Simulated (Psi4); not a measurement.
Property calculation of BPH4 (charge −1)

The run: property calculation of BPH4, charge −1, multiplicity 2, SMILES [BH2-]P. Method and program: CASSCF/cc-pVDZ, ROHF (Psi4 1.11).

The geometry comes from this level: GFN2-xTB.

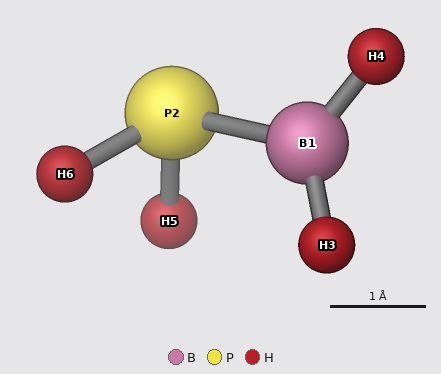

Fig. 1: The input geometry (ball-and-stick view, seen at a tilt; atoms are numbered from 1 in the order of the input). Bond lengths as drawn: B–H 1.19 to 1.20 Å, B–P 1.84 Å and H–P 1.44 Å.

### The input (input.in)
```
memory 1600 MB

molecule {
  -1 2
  B      0.058330    -0.904490    -0.063420
  P      0.594500     0.859390    -0.069700
  H     -1.074820    -1.226640     0.137320
  H      0.887520    -1.733390    -0.266300
  H     -0.421990     1.553630    -0.816460
  H     -0.043540     1.451500     1.078550
  units angstrom
  symmetry c1
}

set basis cc-pVDZ
set reference rohf
set puream true
set scf_type df
set restricted_docc [7]
set active [11]
set mcscf_type df
set mcscf_maxiter 80
set mcscf_r_convergence 0.0001
set mcscf_e_convergence 1e-06
set nat_orbs true
set maxiter 150

e_tot, wfn = energy("casscf", return_wfn=True)
oeprop(wfn, "DIPOLE", "QUADRUPOLE", "MULLIKEN_CHARGES", "LOWDIN_CHARGES", title="CASSCF")
```

Hardware: 1 thread of AMD EPYC (Zen 5), 16 GiB of memory available, shared host.

Launched with:
```bash
psi4 input.in input.out -n 1
```

### Output
```
Psi4 1.11 release

   => Loading Basis Set <=

    Name: CC-PVDZ
    Role: ORBITAL
    Keyword: BASIS

         ---------------------------------------------------------
                                   SCF
                             ROHF Reference
                        1 Threads,   1525 MiB Core
         ---------------------------------------------------------

  ==> Geometry <==

    Molecular point group: c1
    Full point group: C1

    Geometry (in Angstrom), charge = -1, multiplicity = 2:

       Center              X                  Y                   Z               Mass
    ------------   -----------------  -----------------  -----------------  -----------------
         B           -0.341504592510    -1.267554593516    -0.004244357350    11.009305360000
         P            0.194665407490     0.496325406484    -0.010524357350    30.973761998420
         H           -1.474654592510    -1.589704593516     0.196495642650     1.007825032230
         H            0.487685407490    -2.096454593516    -0.207124357350     1.007825032230
         H           -0.821824592510     1.190565406484    -0.757284357350     1.007825032230
         H           -0.443374592510     1.088435406484     1.137725642650     1.007825032230

  Running in c1 symmetry.

  Rotational constants: A =      2.87518  B =      0.43585  C =      0.41351 [cm^-1]
  Rotational constants: A =  86195.63329  B =  13066.47878  C =  12396.85262 [MHz]
  Nuclear repulsion =   46.180807373407774

  Charge       = -1
  Multiplicity = 2
  Electrons    = 25
  Nalpha       = 13
  Nbeta        = 12

  ==> Algorithm <==

  SCF Algorithm Type is DF.
  DIIS enabled.
  MOM disabled.
  Fractional occupation disabled.
  Guess Type is SAD.
  Energy threshold   = 1.00e-08
  Density threshold  = 1.00e-08
  Integral threshold = 1.00e-12

  ==> Primary Basis <==

  Basis Set: CC-PVDZ
    Blend: CC-PVDZ
    Number of shells: 26
    Number of basis functions: 52
    Number of Cartesian functions: 54
    Spherical Harmonics?: true
    Max angular momentum: 2

   => Loading Basis Set <=

    Name: (CC-PVDZ AUX)
    Role: JKFIT
    Keyword: DF_BASIS_SCF

  ==> Integral Setup <==

  DFHelper Memory: AOs need 0.007 GiB; user supplied 1.118 GiB.
  SCF_SUBTYPE=INCORE selected. In-core MEM_DF algorithm will be used.
  Using in-core AOs.

  ==> MemDFJK: Density-Fitted J/K Matrices <==

    J tasked:                   Yes
    K tasked:                   Yes
    wK tasked:                   No
    Memory [MiB]:              1144
    Algorithm:                 Core
    Schwarz Cutoff:           1E-12
    Mask sparsity (%):       0.0000
    Fitting Condition:        1E-10

   => Auxiliary Basis Set <=

  Basis Set: (CC-PVDZ AUX)
    Blend: CC-PVDZ-JKFIT
    Number of shells: 96
    Number of basis functions: 274
    Number of Cartesian functions: 311
    Spherical Harmonics?: true
    Max angular momentum: 3

  Minimum eigenvalue in the overlap matrix is 8.3632050762E-03.
  Reciprocal condition number of the overlap matrix is 1.9287040011E-03.
    Using symmetric orthogonalization.

  ==> Pre-Iterations <==

  SCF Guess: Superposition of Atomic Densities via on-the-fly atomic UHF (no occupation information).

   -------------------------
    Irrep   Nso     Nmo
   -------------------------
     A         52      52
   -------------------------
    Total      52      52
   -------------------------

  ==> Iterations <==

                           Total Energy        Delta E     RMS |[F,P]|

   @DF-ROHF iter SAD:  -367.07696350633466   -3.67077e+02   0.00000e+00
   @DF-ROHF iter   1:  -367.59491836861042   -5.17955e-01   4.55994e-03 DIIS
   @DF-ROHF iter   2:  -367.67023070278174   -7.53123e-02   2.05841e-03 DIIS
   @DF-ROHF iter   3:  -367.68641139711661   -1.61807e-02   3.60957e-04 DIIS
   @DF-ROHF iter   4:  -367.68751490284990   -1.10351e-03   8.14188e-05 DIIS
   @DF-ROHF iter   5:  -367.68757589969056   -6.09968e-05   2.04624e-05 DIIS
   @DF-ROHF iter   6:  -367.68757911446022   -3.21477e-06   4.38327e-06 DIIS
   @DF-ROHF iter   7:  -367.68757925111339   -1.36653e-07   9.32659e-07 DIIS
   @DF-ROHF iter   8:  -367.68757925910836   -7.99497e-09   1.81348e-07 DIIS
   @DF-ROHF iter   9:  -367.68757925941907   -3.10706e-10   3.74959e-08 DIIS
   @DF-ROHF iter  10:  -367.68757925943356   -1.44951e-11   8.41252e-09 DIIS
  Energy and wave function converged.

  ==> Post-Iterations <==

    Orbital Energies [Eh]
    ---------------------

    Doubly Occupied:

       1A    -79.712194     2A     -7.327752     3A     -7.254088
       4A     -5.148601     5A     -5.148346     6A     -5.146742
       7A     -0.628948     8A     -0.422786     9A     -0.280233
      10A     -0.271457    11A     -0.223858    12A     -0.129217

    Singly Occupied:

      13A      0.157616

    Virtual:

      14A      0.367743    15A      0.385319    16A      0.446532
      17A      0.472129    18A      0.505124    19A      0.599609
      20A      0.638567    21A      0.677756    22A      0.735474
      23A      0.740296    24A      0.816954    25A      0.865381
      26A      0.868691    27A      0.907072    28A      0.947208
      29A      0.967823    30A      1.025753    31A      1.066644
      32A      1.095640    33A      1.166747    34A      1.243539
      35A      1.374975    36A      1.384320    37A      1.403925
      38A      1.587641    39A      1.672665    40A      1.697304
      41A      1.870278    42A      1.916292    43A      2.005420
      44A      2.017244    45A      2.102178    46A      2.208502
      47A      2.288940    48A      2.495857    49A      2.507357
      50A      2.558856    51A      2.824433    52A      2.882958

    Final Occupation by Irrep:
              A
    DOCC [    12 ]
    SOCC [     1 ]
    NA   [    13 ]
    NB   [    12 ]

  @DF-ROHF Final Energy:  -367.68757925943356

   => Energetics <=

    Nuclear Repulsion Energy =             46.1808073734077738
    One-Electron Energy =                -604.3255894241372062
    Two-Electron Energy =                 190.4572027912958561
    Total Energy =                       -367.6875792594335621

Computation Completed

Properties will be evaluated at   0.000000,   0.000000,   0.000000 [a0]

Properties computed using the SCF density matrix

 Multipole Moments:

 ------------------------------------------------------------------------------------
     Multipole            Electronic (a.u.)      Nuclear  (a.u.)        Total (a.u.)
 ------------------------------------------------------------------------------------

 L = 1.  Multiply by 2.5417464519 to convert [e a0] to [Debye]
 Dipole X            :          2.2081293           -1.9647676            0.2433617
 Dipole Y            :          1.6872689           -0.5670128            1.1202562
 Dipole Z            :         -0.3450318            0.3604188            0.0153870
 Magnitude           :                                                    1.1464884

 ------------------------------------------------------------------------------------

	total time  =          0 seconds =       0.00 minutes
  Constructing Basis Sets for MCSCF...

   => Loading Basis Set <=

    Name: (CC-PVDZ AUX)
    Role: JKFIT
    Keyword: DF_BASIS_SCF

         ---------------------------------------------------------
                Multi-Configurational Self-Consistent Field
                            (a 'D E T C I' module)

         ---------------------------------------------------------

Warning: iopen=0,opentype!=closed. Making iopen=1

   ==> Parameters <==

    EX LEVEL       =       11      H0 BLOCKSIZE  =     1000
    VAL EX LEVEL   =        0      H0 GUESS SIZE =     1000
    H0COUPLINGSIZE =        0      H0 COUPLING   =       NO
    MAXITER        =       12      NUM PRINT     =       20
    NUM ROOTS      =        1      ICORE         =        1
    PRINT LVL      =        1      FCI           =      YES
    R CONV         = 1.00e-07      MIXED         =      YES
    E CONV         = 1.00e-06      MIXED4        =      YES
    R4S            =       NO      REPL OTF      =       NO
    DIAG METHOD    =      SEM      FOLLOW ROOT   =        0
    PRECONDITIONER = DAVIDSON      UPDATE        = DAVIDSON
    S              =   0.5000      Ms0           =       NO
    GUESS VECTOR   =  H0BLOCK      OPENTYPE      = HIGHSPIN
    COLLAPSE SIZE  =        1      HD AVG        = EVANGELISTI
    MAX NUM VECS   =       13      REF SYM       =     AUTO
    IOPEN        =      YES

    EX ALLOW       =  1  1  1  1  1  1  1  1  1  1  1
    STATE AVERAGE  =  0(1.00)

   ==> CI Orbital and Space information <==

   ------------------------------------
               Space    Total     A
   ------------------------------------
                 Nso       52    52
                 Nmo       52    52
               Ndocc       12    12
               Nsocc        1     1
   ------------------------------------
               MCSCF Spaces
   ------------------------------------
         Frozen DOCC        0     0
     Restricted DOCC        7     7
              Active       11    11
     Restricted UOCC       34    34
         Frozen UOCC        0     0
   ------------------------------------

   ==> Setting up CI strings <==

    There are 462 alpha and 462 beta strings
    The CI space requires 213444 (2.13E+05) determinants and 1 blocks

   ==> Setting up DF-MCSCF integrals <==

  DFHelper Memory: AOs need 0.007 GiB; user supplied 1.192 GiB.
  SCF_SUBTYPE=INCORE selected. In-core MEM_DF algorithm will be used.
  Using in-core AOs.

  ==> MemDFJK: Density-Fitted J/K Matrices <==

    J tasked:                   Yes
    K tasked:                   Yes
    wK tasked:                   No
    Memory [MiB]:              1220
    Algorithm:                 Core
    Schwarz Cutoff:           1E-12
    Mask sparsity (%):       0.0000
    Fitting Condition:        1E-10

   => Auxiliary Basis Set <=

  Basis Set: (CC-PVDZ AUX)
    Blend: CC-PVDZ-JKFIT
    Number of shells: 96
    Number of basis functions: 274
    Number of Cartesian functions: 311
    Spherical Harmonics?: true
    Max angular momentum: 3

  DFHelper Memory: AOs need 0.007 GiB; user supplied 1.192 GiB.
  SCF_SUBTYPE=INCORE selected. In-core MEM_DF algorithm will be used.
  Using in-core AOs.

   ==> Starting DF-MCSCF iterations <==

           Iter         Total Energy       Delta E   Orb RMS    CI RMS  NCI NORB
   @DF-MCSCF  1:   -367.708595362726   -2.1016e-02  1.60e-03  3.76e-07   10    1  Initial CI
   @DF-MCSCF  2:   -367.740017424894   -3.1422e-02  2.15e-03  9.58e-07   11    1  TS
   @DF-MCSCF  3:   -367.748829767753   -8.8123e-03  1.19e-03  2.01e-06    9    1  TS
   @DF-MCSCF  4:   -367.751560591252   -2.7308e-03  7.09e-04  5.59e-07   10    1  TS, DIIS
   @DF-MCSCF  5:   -367.752933298712   -1.3727e-03  4.93e-04  6.32e-07   10    1  TS, DIIS
   @DF-MCSCF  6:   -367.754462968595   -1.5297e-03  3.72e-04  4.23e-07   11    1  TS, DIIS
   @DF-MCSCF  7:   -367.755415698174   -9.5273e-04  3.45e-04  1.85e-07   12    1  TS, DIIS
   @DF-MCSCF  8:   -367.755912164357   -4.9647e-04  3.21e-04  3.10e-07   11    1  TS, DIIS
   @DF-MCSCF  9:   -367.755995402389   -8.3238e-05  3.16e-04  2.67e-07    9    1  TS, DIIS
   @DF-MCSCF 10:   -367.756674784862   -6.7938e-04  2.92e-04  2.15e-07   12    1  TS, DIIS
   @DF-MCSCF 11:   -367.757212757926   -5.3797e-04  2.77e-04  2.29e-07   12    1  TS, DIIS
   @DF-MCSCF 12:   -367.757714065070   -5.0131e-04  2.52e-04  2.12e-07   12    1  TS, DIIS
   @DF-MCSCF 13:   -367.757958779650   -2.4471e-04  3.00e-04  2.21e-07   12    1  TS, DIIS
   @DF-MCSCF 14:   -367.757857205921    1.0157e-04  2.97e-04  1.45e-07   11    1  TS, DIIS
   @DF-MCSCF 15:   -367.757675067660    1.8214e-04  2.68e-04  1.86e-07   12    1  TS, DIIS
   @DF-MCSCF 16:   -367.757782890139   -1.0782e-04  2.18e-04  0.00e+00   12    1  TS, DIIS
   @DF-MCSCF 17:   -367.757878055509   -9.5165e-05  1.74e-04  0.00e+00   12    1  TS, DIIS
   @DF-MCSCF 18:   -367.758042842428   -1.6479e-04  1.59e-04  0.00e+00   12    1  TS, DIIS
   @DF-MCSCF 19:   -367.758176726488   -1.3388e-04  1.67e-04  0.00e+00   12    1  TS, DIIS
   @DF-MCSCF 20:   -367.758183998344   -7.2719e-06  1.67e-04  1.42e-07   10    1  TS, DIIS
   @DF-MCSCF 21:   -367.758169195090    1.4803e-05  1.49e-04  0.00e+00   12    1  TS, DIIS
   @DF-MCSCF 22:   -367.758267226656   -9.8032e-05  1.47e-04  0.00e+00   12    1  TS, DIIS
   @DF-MCSCF 23:   -367.758317446497   -5.0220e-05  1.43e-04  8.16e-08   12    1  TS, DIIS
   @DF-MCSCF 24:   -367.758320558453   -3.1120e-06  1.43e-04  8.38e-08   11    1  TS, DIIS
   @DF-MCSCF 25:   -367.758344509960   -2.3952e-05  1.47e-04  1.03e-07   11    1  TS, DIIS
   @DF-MCSCF 26:   -367.758378894096   -3.4384e-05  1.49e-04  1.07e-07   11    1  TS, DIIS
   @DF-MCSCF 27:   -367.758402817062   -2.3923e-05  1.42e-04  1.26e-07   11    1  TS, DIIS
   @DF-MCSCF 28:   -367.758417011051   -1.4194e-05  1.41e-04  1.16e-07   10    1  TS, DIIS
   @DF-MCSCF 29:   -367.758477218270   -6.0207e-05  1.35e-04  1.19e-07   12    1  TS, DIIS
   @DF-MCSCF 30:   -367.758582602593   -1.0538e-04  1.33e-04  0.00e+00   12    1  TS, DIIS
   @DF-MCSCF 31:   -367.758703725367   -1.2112e-04  1.01e-04  0.00e+00   12    1  TS, DIIS
   @DF-MCSCF 32:   -367.758764700274   -6.0975e-05  9.57e-05  0.00e+00   12    1  TS, DIIS
   @DF-MCSCF 33:   -367.758806388379   -4.1688e-05  8.75e-05  0.00e+00   12    1  TS, DIIS
   @DF-MCSCF 34:   -367.758842844632   -3.6456e-05  7.96e-05  0.00e+00   12    1  TS, DIIS
   @DF-MCSCF 35:   -367.758847723074   -4.8784e-06  7.37e-05  3.50e-08   12    1  TS, DIIS
   @DF-MCSCF 36:   -367.758865930361   -1.8207e-05  6.79e-05  6.36e-08   12    1  TS, DIIS
   @DF-MCSCF 37:   -367.758856831438    9.0989e-06  7.67e-05  4.41e-08   12    1  TS, DIIS
   @DF-MCSCF 38:   -367.758864724710   -7.8933e-06  6.84e-05  7.37e-08   11    1  TS, DIIS
   @DF-MCSCF 39:   -367.758855665321    9.0594e-06  6.00e-05  6.54e-08   12    1  TS, DIIS
   @DF-MCSCF 40:   -367.758859841030   -4.1757e-06  5.14e-05  0.00e+00   12    1  TS, DIIS
   @DF-MCSCF 41:   -367.758871679331   -1.1838e-05  3.35e-05  0.00e+00   12    1  TS, DIIS
   @DF-MCSCF 42:   -367.758876380663   -4.7013e-06  2.07e-05  0.00e+00   12    1  TS, DIIS
   @DF-MCSCF 43:   -367.758878960526   -2.5799e-06  1.51e-05  0.00e+00   12    1  TS, DIIS
   @DF-MCSCF 44:   -367.758880764950   -1.8044e-06  1.10e-05  0.00e+00   12    1  TS, DIIS
   @DF-MCSCF 45:   -367.758881833117   -1.0682e-06  6.70e-06  0.00e+00   12    1  TS, DIIS
   @DF-MCSCF 46:   -367.758882126057   -2.9294e-07  4.49e-06  0.00e+00   12    1  TS, DIIS

          @DF-MCSCF has converged!

   @DF-MCSCF Final Energy: -367.758882126056733

   Computing CI Natural Orbitals

   ==> Starting CI iterations <==

    H0 Block Eigenvalue = -367.72390292

    Simultaneous Expansion Method (Block Davidson Method)
    Using 1 initial trial vectors

     Iter   Root       Total Energy       Delta E      C RMS

   @CI  0:     0   -367.723902916597   -1.8799E+01   2.3571E-01
   @CI  1:     0   -367.756697802939   -3.2795E-02   6.7234E-02
   @CI  2:     0   -367.758633456963   -1.9357E-03   2.3652E-02
   @CI  3:     0   -367.758842161641   -2.0870E-04   9.3133E-03
   @CI  4:     0   -367.758875986552   -3.3825E-05   3.6859E-03
   @CI  5:     0   -367.758881084920   -5.0984E-06   1.5524E-03
   @CI  6:     0   -367.758881947761   -8.6284E-07   6.0397E-04 c

   ==> Energetics <==

    SCF energy =         -367.687579259433562
    Total MCSCF energy = -367.758882126056733

   ==> MCSCF root 0 information <==

    MCSCF Root 0 energy =  -367.758881947760699

   Active Space Natural occupation numbers:

         A   1.981918         A   1.981474         A   1.978786
         A   1.977656         A   1.974147         A   1.000219
         A   0.027700         A   0.024267         A   0.021456
         A   0.017555         A   0.014820

   The 20 most important determinants:

    *   1   -0.971581  (    0,    0)  8AX 9AX 10AX 11AX 12AX 13AA
    *   2   -0.050321  (    3,    7)  8AX 9AX 10AX 12AX 13AA 14AX
    *   3   -0.041477  (   87,  128)  8AX 9AX 11AX 12AX 13AA 17AX
    *   4   -0.035962  (    8,   21)  8AX 9AX 10AX 11AX 13AA 15AX
    *   5   -0.034112  (    2,    6)  8AX 9AX 10AX 11AX 13AA 14AX
    *   6   -0.032676  (   33,   60)  9AX 10AX 11AX 12AX 13AA 16AX
    *   7   -0.027447  (   10,   23)  8AX 9AX 11AX 12AX 13AA 15AX
    *   8   -0.026154  (   11,   24)  8AX 10AX 11AX 12AX 13AA 15AX
    *   9   -0.022872  (   28,    5)  8AA 9AX 10AX 11AX 12AX 13AB 16AA
    *  10    0.022762  (    2,    1)  8AX 9AX 10AX 11AX 13AX 14AA
    *  11   -0.022658  (  214,  255)  8AX 10AX 11AX 12AX 13AA 18AX
    *  12    0.022203  (    7,    5)  8AA 9AX 10AX 11AX 12AX 13AB 15AA
    *  13   -0.021591  (    8,    7)  8AX 9AX 10AX 11AA 12AB 13AA 14AB 15AA
    *  14   -0.021582  (   30,   57)  8AX 9AX 10AX 12AX 13AA 16AX
    *  15   -0.021575  (    3,   21)  8AX 9AX 10AX 11AB 12AA 13AA 14AA 15AB
    *  16   -0.020527  (   31,   58)  8AX 9AX 11AX 12AX 13AA 16AX
    *  17   -0.020288  (    5,    9)  8AX 10AX 11AX 12AX 13AA 14AX
    *  18    0.020209  (    3,    2)  8AX 9AX 10AX 12AX 13AX 14AA
    *  19    0.020051  (   31,   60)  8AA 9AX 10AB 11AX 12AX 13AA 16AX
    *  20   -0.019659  (   10,  128)  8AX 9AX 11AX 12AX 13AA 15AA 17AB

Properties will be evaluated at   0.000000,   0.000000,   0.000000 [a0]

Properties computed using the CASSCF density matrix

 Multipole Moments:

 ------------------------------------------------------------------------------------
     Multipole            Electronic (a.u.)      Nuclear  (a.u.)        Total (a.u.)
 ------------------------------------------------------------------------------------

 L = 1.  Multiply by 2.5417464519 to convert [e a0] to [Debye]
 Dipole X            :          2.1827654           -1.9647676            0.2179978
 Dipole Y            :          1.6692141           -0.5670128            1.1022013
 Dipole Z            :         -0.3100622            0.3604188            0.0503566
 Magnitude           :                                                    1.1246806

 ------------------------------------------------------------------------------------

Properties will be evaluated at   0.000000,   0.000000,   0.000000 [a0]

Properties computed using the CASSCF density matrix

 Multipole Moments:

 ------------------------------------------------------------------------------------
     Multipole            Electronic (a.u.)      Nuclear  (a.u.)        Total (a.u.)
 ------------------------------------------------------------------------------------

 L = 1.  Multiply by 2.5417464519 to convert [e a0] to [Debye]
 Dipole X            :          2.1827654           -1.9647676            0.2179978
 Dipole Y            :          1.6692141           -0.5670128            1.1022013
 Dipole Z            :         -0.3100622            0.3604188            0.0503566
 Magnitude           :                                                    1.1246806

 L = 2.  Multiply by 1.3450342976 to convert [e a0^2] to [Debye ang]
 Quadrupole XX       :        -37.7694001           15.8411227          -21.9282773
 Quadrupole XY       :        -14.4728998           12.4075709           -2.0653289
 Quadrupole XZ       :          1.2640509           -1.0582567            0.2057943
 Quadrupole YY       :       -102.7784989           75.8957589          -26.8827400
 Quadrupole YZ       :         -1.3375073            1.4539529            0.1164456
 Quadrupole ZZ       :        -27.3150035            6.9677252          -20.3472783
 Traceless XX        :         18.1849007          -17.0604129            1.1244879
 Traceless YY        :        -46.8241980           42.9942233           -3.8299748
 Traceless ZZ        :         28.6392973          -25.9338104            2.7054869

 ------------------------------------------------------------------------------------
  Mulliken Charges: (a.u.)
   Center  Symbol    Alpha    Beta     Spin     Total
       1     B     3.13752  2.15069  0.98683 -0.28822
       2     P     7.54510  7.54172  0.00338 -0.08683
       3     H     0.57448  0.61307 -0.03858 -0.18755
       4     H     0.56794  0.61011 -0.04217 -0.17805
       5     H     0.58647  0.55053  0.03594 -0.13701
       6     H     0.58847  0.53387  0.05460 -0.12235

   Total alpha = 13.00000, Total beta = 12.00000, Total charge = -1.00000

  Lowdin Charges: (a.u.)
   Center  Symbol    Alpha    Beta     Spin     Total
       1     B     3.27352  2.41309  0.86043 -0.68662
       2     P     7.47407  7.42169  0.05237  0.10424
       3     H     0.54719  0.55080 -0.00361 -0.09799
       4     H     0.54251  0.54615 -0.00363 -0.08866
       5     H     0.58001  0.53877  0.04124 -0.11878
       6     H     0.58270  0.52950  0.05320 -0.11220

  Total alpha = 13.00000, Total beta = 12.00000, Total charge = -1.00000

    Psi4 run time: 0:02:03.13
```

### Results in brief

| quantity | value |
| --- | --- |
| outcome | converged |
| total energy | −367.758882 hartree |
| SCF energy | −367.687579 hartree |
| CASSCF energy | −367.758882 hartree |
| correlation energy | −0.071303 hartree |
| basis functions | 52 |
| wall time | 2.1 min |
| peak memory | 0.25 GiB |

The record of the run, not the program, notes: active space taken by orbital order; may be a local solution.
